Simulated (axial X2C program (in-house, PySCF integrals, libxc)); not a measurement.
**BrS⁺: relativistic diatomic calculation**

System: BrS⁺, single determinant with M_S = 1 and |Λ| = 0.
Method: HF, spin-free X2C-1e, Br dyall-cv3z, S dyall-av3z (cores contracted) (axial X2C program (in-house, PySCF integrals, libxc)).

**Input**
```
{"zs": [35, 16], "q": 1, "bas": ["dyall-cv3z", "dyall-av3z"], "levels": ["PBE0", "HF", "r2SCAN0"], "cc": true, "r0": 2.17, "thr": -2.0, "nmax": 90, "npts": 10, "nst": 2, "ntry": 6}
```

The line is the task of a batch: nuclear charges, charge, bases, the levels to run, a first guess of the distance and further settings. This report covers HF without spin-orbit coupling. The log is that of the reference distance 2.038 Å.

Hardware: 1 thread of AMD EPYC (Zen 3), 192 GiB of memory available, shared host.

The run was one of a batch that the task file lists, launched with:
```bash
python <driver script> task.json out
```

**Log**
```
spin-free X2C-1e  HF
basis functions 164  fitting functions 893  grid points 5077
iter        total energy     max residual
   1      -3002.787185934     2.34e-01
   2      -3002.812493199     1.07e-02
   3      -3002.814829411     2.12e-02
   4      -3002.815823919     7.74e-03
   5      -3002.816196360     2.02e-03
   6      -3002.816285797     2.39e-03
   7      -3002.816307001     6.82e-04
   8      -3002.816309388     1.62e-04
   9      -3002.816309689     9.33e-05
  10      -3002.816309746     3.26e-05
  11      -3002.816309759     2.05e-05
  12      -3002.816309765     1.22e-05
  13      -3002.816309767     3.94e-06
  14      -3002.816309767     2.19e-06
converged
one-electron -4449.04959795  Coulomb 1416.91036342  exact exchange -116.08396341  xc functional 0.00000000  nuclear repulsion 145.40688818
correlated 12  virtual 212  natural virtual 89  E(MP2) -0.291687597  MP2 remainder -0.009628279
iter   CCSD correlation   residual
   1     -0.301104566   1.29e-01
   2     -0.310743127   5.50e-02
   3     -0.314021672   3.02e-02
   4     -0.314673654   1.57e-02
   5     -0.315035352   6.82e-03
   6     -0.315039751   2.18e-03
   7     -0.315041878   5.77e-04
   8     -0.315043020   1.75e-04
   9     -0.315041062   5.96e-05
  10     -0.315041669   2.31e-05
  11     -0.315041461   8.61e-06
  12     -0.315041617   3.65e-06
  13     -0.315041592   1.51e-06
  14     -0.315041585   6.23e-07
(T) -0.015916355428900995  T1 0.0492  D1 0.1115  max T2 0.082
```

**The points of the curve**

| R (Å) | E (hartree) | dipole (D; origin at the first atom, positive when the second is positive) | highest filled (eV) | lowest empty (eV) |
| --- | --- | --- | --- | --- |
| 1.916 | −3002.808489 | 4.90 | −18.54 | −7.19 |
| 1.977 | −3002.814658 | 5.33 | −18.63 | −7.32 |
| 2.038 | −3002.816310 | 5.77 | −18.68 | −7.43 |
| 2.109 | −3002.814203 | 6.26 | −18.67 | −7.53 |
| 2.181 | −3002.809208 | 6.72 | −18.61 | −7.58 |

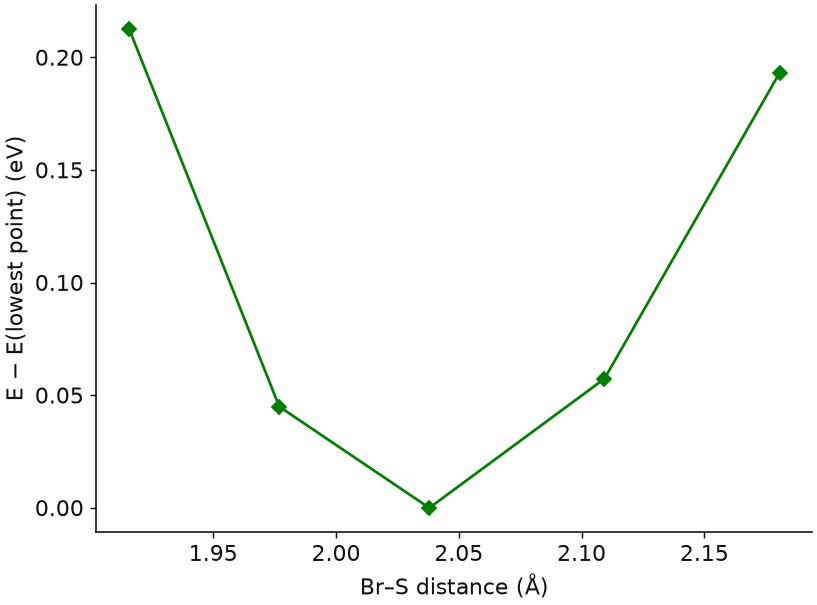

Figure 1. Energy at 5 bond lengths, for one set of occupations held fixed; the line joins the points. A polynomial of degree 3 through 5 points gives rₑ = 2.035 Å, ωₑ = 533.3 cm⁻¹ and Bₑ = 0.1789 cm⁻¹. The minimum lies 1.48 eV below Br + S⁺, each computed as one determinant at the same level.

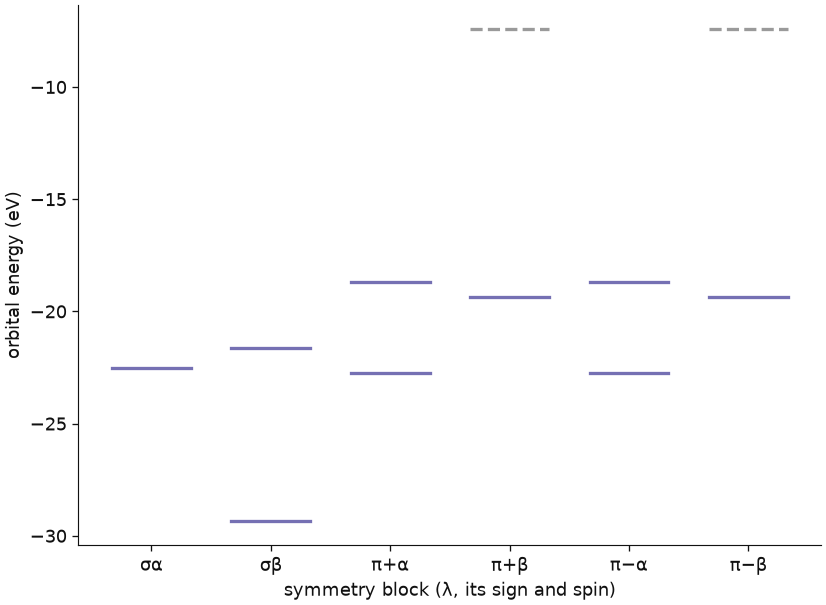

Figure 2. Orbital energies near the frontier at 2.04 Å, filled (solid) and empty (dashed); a label such as π−α means λ = −1 and α spin. The highest filled orbital (π+α; 62 % Br p, 26 % S p) lies at −18.68 eV, the lowest empty one (π−β; 76 % S p, 15 % Br p) at −7.43 eV.

**Key numbers**

```tsv
quantity	value
outcome	converged
bond length rₑ	2.035 Å
ωₑ	533.3 cm⁻¹
energy at the minimum	−3002.81631 hartree
depth below the fragments	1.48 eV
largest ⟨S²⟩ along the curve	2.04
wall time	2.8 s
peak memory	0.72 GiB
```

**Remarks**

Hartree–Fock lacks correlation, so it usually binds too weakly. To bear in mind: 5 of the 10 points asked for were kept.
